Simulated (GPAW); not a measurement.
# Local fields in the sheet polarisability of CdBr2 (2H monolayer)

Wanted: the sheet polarisability of CdBr2 (2H monolayer), with cost.

Calculated with GPAW 26.7.0; LDA and many-body steps on it, plane waves.

## 1. The starting structure

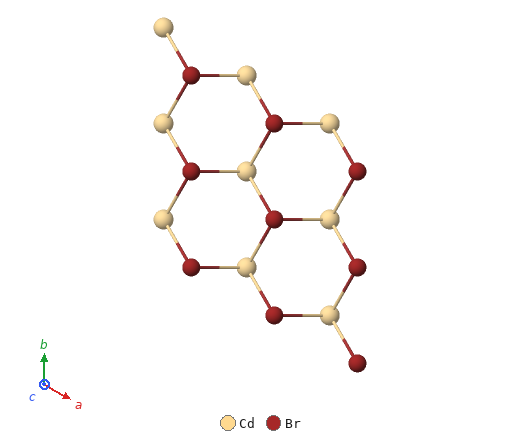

The starting structure, seen from above (cadmium orange, bromine red). 3×3×1 cells are drawn.

The cell holds 3 atoms: 1 Cd and 2 Br. Its edges and angles: a = 3.761 Å, b = 3.761 Å, c = 14.400 Å, α = 90.0°, β = 90.0°, γ = 120.0°. Vacuum lies along c.

Coordinates:

```xyz
3
Lattice="3.7614 0.0000 0.0000 -1.8807 3.2575 0.0000 0.0000 0.0000 14.4000" Properties=species:S:1:pos:R:3
Cd    0.0000    2.1717    7.2000
Br    1.8807    1.0858    8.9052
Br    1.8807    1.0858    5.4948
```

The structure was relaxed with LDA. The runs that relaxed it are not among those shown.

## 2. Empty states on the mesh, 12×12×1 mesh, 79 bands

This step: GPAW 26.7.0; DFT, LDA, plane waves, PAW.

The sums over transitions need many empty states on a uniform mesh; this step solves for them.

Input file run.py:

```python
import json
import numpy as np
from gpaw.mpi import world
from gpaw import GPAW

calc = GPAW('gs.gpw').fixed_density(kpts={'size': (12, 12, 1), 'gamma': True},
    nbands=92,
    convergence={'bands': 79},
    txt='nscf.txt')
calc.write('full.gpw', mode='all')
res = {}
kpts = calc.get_ibz_k_points()
res['kpts'] = kpts
res['eigenvalues'] = [calc.get_eigenvalues(kpt=k) for k in range(len(kpts))]
res['n_electrons'] = calc.get_number_of_electrons()

if world.rank == 0:
    with open('result.json', 'w') as f:
        json.dump(res, f, default=lambda x: x.tolist())
```

Command:

```bash
$ mpirun -n 8 gpaw python run.py
```

Numbers of over 12 decimals in the logs are rounded to 6 here.

What it wrote:

```text
Diagonalizing LCAO Hamiltonian
Converting LCAO to pw mode
convergence criteria:
- Maximum integral of absolute [eigenst]ate change: 4e-08 eV^2 / valence electron
maximum number of iterations: 100

SCF iterations
|iter     |     time |      energy | eigst |  dens |
|iter:   1|  |             | +3.81 |       |
|iter:   2|  |             | +2.50 |       |
|iter:   3|  |             | +1.43 |       |
[...]
|iter:  11|  |             | -6.52 |       |
|iter:  12|  |             | -7.07 |       |
|iter:  13|  |             | -7.56c|       |
SCF steps: 13
  __  _  _
 | _ |_)|_||  |
 |__||  | ||/\| - 26.7.0

Input parameters:
  mode=PW(ecut=450.000000),
  convergence={'bands': 79},
  gpts=array([20, 20, 72]),
  kpts=MonkhorstPack(size=(12, 12, 1), gamma=True),
  maxiter=100,
  nbands=92,
  occupations=Occupations(name='fermi-dirac', width=0.001, fixmagmom=False),
  parallel={},
  xc=XC(name='LDA')
# Writing to full.gpw (mode='all')
  [... matrices ...]

timing:  # [seconds]
  Total: 0.173  # ━━━━━━━━━━━━━━━━━━━━━━━━━━━━━━━━━━━━━━━━━━━━━━━━━━━━━━━━━━━
```

Wall time 36 s (8 MPI ranks of Arm Neoverse V1, shared host); peak memory 1.5 GiB; 4.3 min of CPU time.

Numbers from this step:

| Item | Value |
| --- | --- |
| gap | 2.567 eV |
| k of the valence top | 0, 0, 0 |
| k of the conduction bottom | 0, 0, 0 |
| least direct gap | 2.567 eV |
| k points computed | 19 |
| lowest point of the top converged band, above the valence top | 31.29 eV |

On this mesh the gap is 2.567 eV.

## 3. RPA response

The response function is computed on a frequency grid, with local fields up to the given cutoff.

This step: linear response, RPA, on LDA, plane waves, PAW.

Input file run.py:

```python
import json
import numpy as np
from gpaw.mpi import world
from gpaw.response.df import DielectricFunction

df = DielectricFunction('full.gpw',
    ecut=50,
    nbands=79,
    eta=0.2,
    frequencies={'type': 'nonlinear', 'domega0': 0.05, 'omega2': 10.0},
    intraband=False,
    truncation='2D',
    txt='df.txt')
res = {'optical': {}, 'eels': []}
for d in 'x':
    y0, y = df.get_polarizability(direction=d, xc='RPA', filename=None)
    res['optical'][d] = [y0.real, y0.imag, y.real, y.imag]
res['w'] = df.get_frequencies()
for q_c in [[0.0833333333, 0, 0], [0.25, 0, 0], [0.5, 0, 0], [0.75, 0, 0], [1.25, 0, 0]]:
    res['eels'].append(df.get_eels_spectrum(q_c=q_c, xc='RPA', filename=None))

if world.rank == 0:
    with open('result.json', 'w') as f:
        json.dump(res, f, default=lambda x: x.tolist())
```

Command:

```bash
$ mpirun -n 8 gpaw python run.py
```

What it wrote:

```text
Using integrator: PointIntegrator
NonLinearFrequencyDescriptor(from 0.000 to 47.004 eV, 320 points)
Nonperiodic BCs:  [False False  True]
Using integrator: PointIntegrator
NonLinearFrequencyDescriptor(from 0.000 to 47.004 eV, 320 points)
Nonperiodic BCs:  [False False  True]

Calculating chi0 body with:
    Ground state adapter containing:
    Number of spins: 1
    Number of kpoints: 144
    Number of irreducible kpoints: 19
    Number of completely occupied states: 13
    Number of partially occupied states: 13
    Occupied states memory: 5.712890625 M / cpu

    Linear response parametrization:
    q_c: [0.0, 0.0, 0.0]
    Number of frequency points: 320
    Planewave cutoff: 50.0
    Number of bands: 79
    Number of planewaves: 149
    Broadening (eta): 0.2
    comm.size: 8
    kncomm.size: 8
    blockcomm.size: 1

    Memory estimate of potentially large arrays:
        chi0_wGG: 108.4033203125 M / cpu
Integrating chi0 body.

Symmetries of q_c:
    Direct symmetries (Uq -> q): 12
    Indirect symmetries (TUq -> q): 12
In total 24 allowed symmetries.

  [... matrices ...]
19 groups of equivalent kpoints. 86.805556% reduction.

Integral kind: spectral function

Calculating chi0 optical extensions with:
    Ground state adapter containing:
    Number of spins: 1
    Number of kpoints: 144
    Number of irreducible kpoints: 19
    Number of completely occupied states: 13
    Number of partially occupied states: 13
    Occupied states memory: 5.712890625 M / cpu

    Linear response parametrization:
    Number of frequency points: 320
    Planewave cutoff: 50.0
    Number of bands: 79
    Number of planewaves: 149
    Broadening (eta): 0.2
Integrating chi0 head and wings.

Symmetries of q_c:
    Direct symmetries (Uq -> q): 12
    Indirect symmetries (TUq -> q): 12
In total 24 allowed symmetries.

  [... matrices ...]
19 groups of equivalent kpoints. 86.805556% reduction.

Integral kind: spectral function wings

Calculating chi0 body with:
    Ground state adapter containing:
    Number of spins: 1
    Number of kpoints: 144
    Number of irreducible kpoints: 19
    Number of completely occupied states: 13
    Number of partially occupied states: 13
    Occupied states memory: 5.712890625 M / cpu

    Linear response parametrization:
    q_c: [0.0833333333, 0.0, 0.0]
    Number of frequency points: 320
    Planewave cutoff: 50.0
    Number of bands: 79
    Number of planewaves: 139
    Broadening (eta): 0.2
    comm.size: 8
    kncomm.size: 8
    blockcomm.size: 1

    Memory estimate of potentially large arrays:
        chi0_wGG: 94.3408203125 M / cpu
Integrating chi0 body.

Symmetries of q_c:
    Direct symmetries (Uq -> q): 4
    Indirect symmetries (TUq -> q): 0
In total 4 allowed symmetries.

  [... matrices ...]
78 groups of equivalent kpoints. 45.833333% reduction.

Integral kind: spectral function

[... 4 further calls ...]
```

Wall time 38 s (8 MPI ranks); peak memory 4.3 GiB.

This step gave:

```
static polarisability of the sheet (Å) : 1.789
the same without local fields          : 2.107
```

The static value is 1.79.

The Im polarisability of the sheet has structure finer than the step of the table below, so its rows give means over 2 eV, whole bins alone (the curve runs from 0 to 39.8 eV). Peaks (eV: height): xx, no local fields 4.6: 2.15, 6.0: 3.30, 7.6: 4.39; xx, local fields 4.6: 1.84, 6.2: 2.74, 7.8: 3.30.

RPA, broadening 0.2 eV. Table of Im polarisability of the sheet by photon energy; means over each step:

| photon energy (eV) | xx, no local fields (Å) | xx, local fields (Å) |
| --- | --- | --- |
| 2 | 0.193 | 0.178 |
| 4 | 1.36 | 1.21 |
| 6 | 2.40 | 1.97 |
| 8 | 3.36 | 2.57 |
| 10 | 1.61 | 1.21 |
| 12 | 1.21 | 1.06 |
| 14 | 0.671 | 0.648 |
| 16 | 0.484 | 0.462 |
| 18 | 0.382 | 0.373 |
| 20 | 0.245 | 0.267 |
| 22 | 0.199 | 0.265 |
| 24 | 0.153 | 0.205 |
| 26 | 0.120 | 0.190 |
| 28 | 0.101 | 0.169 |
| 30 | 0.0864 | 0.168 |
| 32 | 0.0684 | 0.169 |
| 34 | 0.0498 | 0.104 |
| 36 | 0.0392 | 0.0502 |
| 38 | 0.0361 | 0.0513 |

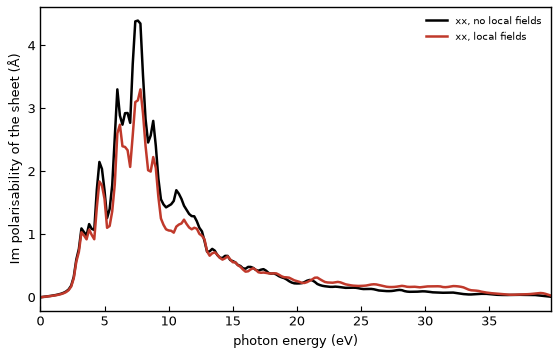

Im polarisability of the sheet, plotted against photon energy.

## 4. RPA response, local-field cutoff (12×12×1 mesh, 79 bands, screening to 15 eV, broadening 0.2 eV)

Edit run.py of step 3 so:

```diff
@@ -6,3 +6,3 @@
 df = DielectricFunction('full.gpw',
-    ecut=50,
+    ecut=15,
     nbands=79,
@@ -18,3 +18,3 @@
 res['w'] = df.get_frequencies()
-for q_c in [[0.0833333333, 0, 0], [0.25, 0, 0], [0.5, 0, 0], [0.75, 0, 0], [1.25, 0, 0]]:
+for q_c in [[0.5, 0, 0]]:
     res['eels'].append(df.get_eels_spectrum(q_c=q_c, xc='RPA', filename=None))
```

Command:

```bash
$ mpirun -n 8 gpaw python run.py
```

What it wrote:

```text
Using integrator: PointIntegrator
NonLinearFrequencyDescriptor(from 0.000 to 47.004 eV, 320 points)
Nonperiodic BCs:  [False False  True]
Using integrator: PointIntegrator
NonLinearFrequencyDescriptor(from 0.000 to 47.004 eV, 320 points)
Nonperiodic BCs:  [False False  True]

Calculating chi0 body with:
    Ground state adapter containing:
    Number of spins: 1
    Number of kpoints: 144
    Number of irreducible kpoints: 19
    Number of completely occupied states: 13
    Number of partially occupied states: 13
    Occupied states memory: 5.712890625 M / cpu

    Linear response parametrization:
    q_c: [0.0, 0.0, 0.0]
    Number of frequency points: 320
    Planewave cutoff: 15.0
    Number of bands: 79
    Number of planewaves: 27
    Broadening (eta): 0.2
    comm.size: 8
    kncomm.size: 8
    blockcomm.size: 1

    Memory estimate of potentially large arrays:
        chi0_wGG: 3.5595703125 M / cpu
Integrating chi0 body.

Symmetries of q_c:
    Direct symmetries (Uq -> q): 12
    Indirect symmetries (TUq -> q): 12
In total 24 allowed symmetries.

  [... matrices ...]
19 groups of equivalent kpoints. 86.805556% reduction.

Integral kind: spectral function

Calculating chi0 optical extensions with:
    Ground state adapter containing:
    Number of spins: 1
    Number of kpoints: 144
    Number of irreducible kpoints: 19
    Number of completely occupied states: 13
    Number of partially occupied states: 13
    Occupied states memory: 5.712890625 M / cpu

    Linear response parametrization:
    Number of frequency points: 320
    Planewave cutoff: 15.0
    Number of bands: 79
    Number of planewaves: 27
    Broadening (eta): 0.2
Integrating chi0 head and wings.

Symmetries of q_c:
    Direct symmetries (Uq -> q): 12
    Indirect symmetries (TUq -> q): 12
In total 24 allowed symmetries.

  [... matrices ...]
19 groups of equivalent kpoints. 86.805556% reduction.

Integral kind: spectral function wings

Calculating chi0 body with:
    Ground state adapter containing:
    Number of spins: 1
    Number of kpoints: 144
    Number of irreducible kpoints: 19
    Number of completely occupied states: 13
    Number of partially occupied states: 13
    Occupied states memory: 5.712890625 M / cpu

    Linear response parametrization:
    q_c: [0.5, 0.0, 0.0]
    Number of frequency points: 320
    Planewave cutoff: 15.0
    Number of bands: 79
    Number of planewaves: 24
    Broadening (eta): 0.2
    comm.size: 8
    kncomm.size: 8
    blockcomm.size: 1

    Memory estimate of potentially large arrays:
        chi0_wGG: 2.8125 M / cpu
Integrating chi0 body.

Symmetries of q_c:
    Direct symmetries (Uq -> q): 4
    Indirect symmetries (TUq -> q): 4
In total 8 allowed symmetries.

  [... matrices ...]
43 groups of equivalent kpoints. 70.138889% reduction.

Integral kind: spectral function
```

It took 9.9 s on 8 MPI ranks; peak memory 2.4 GiB.

Numbers from this step:

```yaml
static_polarisability_of_the_sheet_a: 1.834
the_same_without_local_fields: 2.107
```

The static value is 1.83.

The Im polarisability of the sheet has structure finer than the step of the table below, so its rows give means over 2.5 eV, whole bins alone (the curve runs from 0 to 39.8 eV). Peaks (eV: height): xx, no local fields 4.60: 2.15, 6.00: 3.30, 7.60: 4.39; xx, local fields 4.60: 1.95, 6.00: 2.53, 7.80: 3.39.

RPA, broadening 0.2 eV. The Im polarisability of the sheet by photon energy; means over each step:

| photon energy (eV) | xx, no local fields (Å) | xx, local fields (Å) |
| --- | --- | --- |
| 2.5 | 0.455 | 0.450 |
| 5.0 | 1.84 | 1.55 |
| 7.5 | 3.28 | 2.56 |
| 10.0 | 1.70 | 1.38 |
| 12.5 | 1.04 | 1.02 |
| 15.0 | 0.566 | 0.580 |
| 17.5 | 0.411 | 0.431 |
| 20.0 | 0.254 | 0.294 |
| 22.5 | 0.181 | 0.274 |
| 25.0 | 0.139 | 0.210 |
| 27.5 | 0.103 | 0.172 |
| 30.0 | 0.0851 | 0.152 |
| 32.5 | 0.0612 | 0.102 |
| 35.0 | 0.0464 | 0.0427 |
| 37.5 | 0.0370 | 0.0359 |

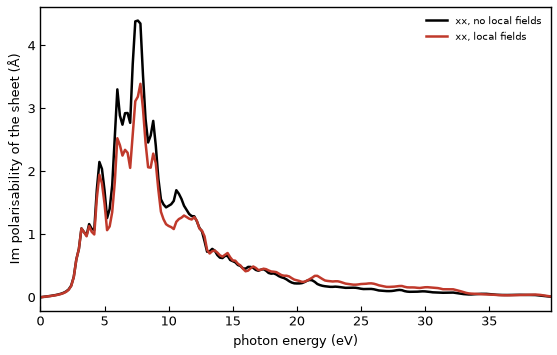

Im polarisability of the sheet against photon energy.

## 5. RPA response, fewer bands (12×12×1 mesh, 18 bands, screening to 50 eV, broadening 0.2 eV)

Edit run.py of step 4 so:

```diff
@@ -6,4 +6,4 @@
 df = DielectricFunction('full.gpw',
-    ecut=15,
-    nbands=79,
+    ecut=50,
+    nbands=18,
     eta=0.2,
@@ -18,3 +18,3 @@
 res['w'] = df.get_frequencies()
-for q_c in [[0.5, 0, 0]]:
+for q_c in []:
     res['eels'].append(df.get_eels_spectrum(q_c=q_c, xc='RPA', filename=None))
```

Command:

```bash
$ mpirun -n 8 gpaw python run.py
```

What it wrote:

```text
Using integrator: PointIntegrator
NonLinearFrequencyDescriptor(from 0.000 to 23.860 eV, 241 points)
Nonperiodic BCs:  [False False  True]
Using integrator: PointIntegrator
NonLinearFrequencyDescriptor(from 0.000 to 23.860 eV, 241 points)
Nonperiodic BCs:  [False False  True]

Calculating chi0 body with:
    Ground state adapter containing:
    Number of spins: 1
    Number of kpoints: 144
    Number of irreducible kpoints: 19
    Number of completely occupied states: 13
    Number of partially occupied states: 13
    Occupied states memory: 5.712890625 M / cpu

    Linear response parametrization:
    q_c: [0.0, 0.0, 0.0]
    Number of frequency points: 241
    Planewave cutoff: 50.0
    Number of bands: 18
    Number of planewaves: 149
    Broadening (eta): 0.2
    comm.size: 8
    kncomm.size: 8
    blockcomm.size: 1

    Memory estimate of potentially large arrays:
        chi0_wGG: 81.641251 M / cpu
Integrating chi0 body.

Symmetries of q_c:
    Direct symmetries (Uq -> q): 12
    Indirect symmetries (TUq -> q): 12
In total 24 allowed symmetries.

  [... matrices ...]
19 groups of equivalent kpoints. 86.805556% reduction.

Integral kind: spectral function

Calculating chi0 optical extensions with:
    Ground state adapter containing:
    Number of spins: 1
    Number of kpoints: 144
    Number of irreducible kpoints: 19
    Number of completely occupied states: 13
    Number of partially occupied states: 13
    Occupied states memory: 5.712890625 M / cpu

    Linear response parametrization:
    Number of frequency points: 241
    Planewave cutoff: 50.0
    Number of bands: 18
    Number of planewaves: 149
    Broadening (eta): 0.2
Integrating chi0 head and wings.

Symmetries of q_c:
    Direct symmetries (Uq -> q): 12
    Indirect symmetries (TUq -> q): 12
In total 24 allowed symmetries.

  [... matrices ...]
19 groups of equivalent kpoints. 86.805556% reduction.

Integral kind: spectral function wings
```

Run time: 6 s. Hardware: 8 MPI ranks; peak memory 3.4 GiB.

This step gave:

```yaml
static_polarisability_of_the_sheet_a: 1.561
the_same_without_local_fields: 1.705
```

## 6. RPA response, scissors (12×12×1 mesh, 79 bands, screening to 50 eV, broadening 0.2 eV)

Edit run.py of step 5 so:

```diff
@@ -7,3 +7,3 @@
     ecut=50,
-    nbands=18,
+    nbands=79,
     eta=0.2,
@@ -12,2 +12,3 @@
     truncation='2D',
+    eshift=1.5,
     txt='df.txt')
```

Command:

```bash
$ mpirun -n 8 gpaw python run.py
```

What it wrote:

```text
Using integrator: PointIntegrator
NonLinearFrequencyDescriptor(from 0.000 to 47.004 eV, 320 points)
Nonperiodic BCs:  [False False  True]
Using integrator: PointIntegrator
NonLinearFrequencyDescriptor(from 0.000 to 47.004 eV, 320 points)
Nonperiodic BCs:  [False False  True]

Calculating chi0 body with:
    Ground state adapter containing:
    Number of spins: 1
    Number of kpoints: 144
    Number of irreducible kpoints: 19
    Number of completely occupied states: 13
    Number of partially occupied states: 13
    Occupied states memory: 5.712890625 M / cpu

[...]
Number of spins: 1
    Number of kpoints: 144
    Number of irreducible kpoints: 19
    Number of completely occupied states: 13
    Number of partially occupied states: 13
    Occupied states memory: 5.712890625 M / cpu

    Linear response parametrization:
    Number of frequency points: 320
    Planewave cutoff: 50.0
    Number of bands: 79
    Number of planewaves: 149
    Broadening (eta): 0.2
Integrating chi0 head and wings.

Symmetries of q_c:
    Direct symmetries (Uq -> q): 12
    Indirect symmetries (TUq -> q): 12
In total 24 allowed symmetries.

  [... matrices ...]
19 groups of equivalent kpoints. 86.805556% reduction.

Integral kind: spectral function wings
```

Run time: 11 s. Hardware: 8 MPI ranks; peak memory 4 GiB.

Numbers from this step:

| Quantity | Value |
| --- | --- |
| static polarisability of the sheet (Å) | 1.470 |
| the same without local fields | 1.718 |

The static value is 1.47.

## 7. RPA response, q off the mesh (12×12×1 mesh, 79 bands, screening to 30 eV, broadening 0.2 eV)

Edit run.py of step 6 so:

```diff
@@ -6,3 +6,3 @@
 df = DielectricFunction('full.gpw',
-    ecut=50,
+    ecut=30,
     nbands=79,
@@ -12,3 +12,2 @@
     truncation='2D',
-    eshift=1.5,
     txt='df.txt')
@@ -19,3 +18,3 @@
 res['w'] = df.get_frequencies()
-for q_c in []:
+for q_c in [[0.137, 0, 0]]:
     res['eels'].append(df.get_eels_spectrum(q_c=q_c, xc='RPA', filename=None))
```

Command:

```bash
$ mpirun -n 8 gpaw python run.py
```

What it wrote:

```text
Using integrator: PointIntegrator
NonLinearFrequencyDescriptor(from 0.000 to 47.004 eV, 320 points)
Nonperiodic BCs:  [False False  True]
Using integrator: PointIntegrator
NonLinearFrequencyDescriptor(from 0.000 to 47.004 eV, 320 points)
Nonperiodic BCs:  [False False  True]

Calculating chi0 body with:
    Ground state adapter containing:
    Number of spins: 1
    Number of kpoints: 144
    Number of irreducible kpoints: 19
    Number of completely occupied states: 13
    Number of partially occupied states: 13
    Occupied states memory: 5.712890625 M / cpu

[...]
Number of frequency points: 320
    Planewave cutoff: 30.0
    Number of bands: 79
    Number of planewaves: 69
    Broadening (eta): 0.2
    comm.size: 8
    kncomm.size: 8
    blockcomm.size: 1

    Memory estimate of potentially large arrays:
        chi0_wGG: 23.2470703125 M / cpu
Integrating chi0 body.

Symmetries of q_c:
    Direct symmetries (Uq -> q): 4
    Indirect symmetries (TUq -> q): 0
In total 4 allowed symmetries.

  [... matrices ...]
78 groups of equivalent kpoints. 45.833333% reduction.

Integral kind: spectral function

--- the script ended with ---
ValueError: Requested k-point is not on the grid. Please check that your q-points of interest are commensurate with the k-point grid.
```

Run time: 19 s. Hardware: 8 MPI ranks; peak memory 2.6 GiB.

The run stopped with an error after 19 s.

The program's words: ValueError: Requested k-point is not on the grid. Please check that your q-points of interest are commensurate with the k-point grid.

The fault put into this input: q off the mesh.

## 8. The runs together

Times are wall times on 8 MPI ranks of Arm Neoverse V1, shared host. The host was busy with other work, so they are no guide to cost.

The polarisability of a sheet is α = (ε − 1) L / 4π, with L the height of the cell, and does not depend on L.

| run | static polarisability (Å) | without local fields | time |
| --- | --- | --- | --- |
| RPA response | 1.79 | 2.11 | 38 s |
| RPA response, local-field cutoff (12×12×1 mesh, 79 bands, screening to 15 eV, broadening 0.2 eV) | 1.83 | 2.11 | 9.9 s |
| RPA response, fewer bands (12×12×1 mesh, 18 bands, screening to 50 eV, broadening 0.2 eV) | 1.56 | 1.71 | 6 s |
| RPA response, scissors (12×12×1 mesh, 79 bands, screening to 50 eV, broadening 0.2 eV) | 1.47 | 1.72 | 11 s |

## 9. Summary of results

* RPA response: static polarisability (Å) 1.79
* RPA response, local-field cutoff (12×12×1 mesh, 79 bands, screening to 15 eV, broadening 0.2 eV): static polarisability (Å) 1.83
* RPA response, fewer bands (12×12×1 mesh, 18 bands, screening to 50 eV, broadening 0.2 eV): static polarisability (Å) 1.56
* RPA response, scissors (12×12×1 mesh, 79 bands, screening to 50 eV, broadening 0.2 eV): static polarisability (Å) 1.47

In the optical limit the electronic static polarisability (Å) is 1.79, against 2.11 without local fields. RPA response, local-field cutoff (12×12×1 mesh, 79 bands, screening to 15 eV, broadening 0.2 eV): static polarisability (Å) = 1.83. RPA response, fewer bands (12×12×1 mesh, 18 bands, screening to 50 eV, broadening 0.2 eV): static polarisability (Å) = 1.56. RPA response, scissors (12×12×1 mesh, 79 bands, screening to 50 eV, broadening 0.2 eV): static polarisability (Å) = 1.47. ε(0) converges slowly with a Γ-centred mesh, and this one is not shown settled. Unless a shift is named, the levels are those of the density functional, and only a kernel with a long-range part can bind an exciton.

[Paths, hosts, dates, memory and timing lines, banners, echoed tables and standing remarks are left out of the program output.]

[Logs are printed without paths, hosts, clocks, repeated set-up lines and the standing remarks that a program may print on its own settings, such as how far it seeks lower states.]

[Runs of the session that timed out or met a known fault of the program may be left out.]

[Hosts, paths, dates, database ids (printed as entryN), source tags and the programs' standing remarks are cut or masked in the printed files.]
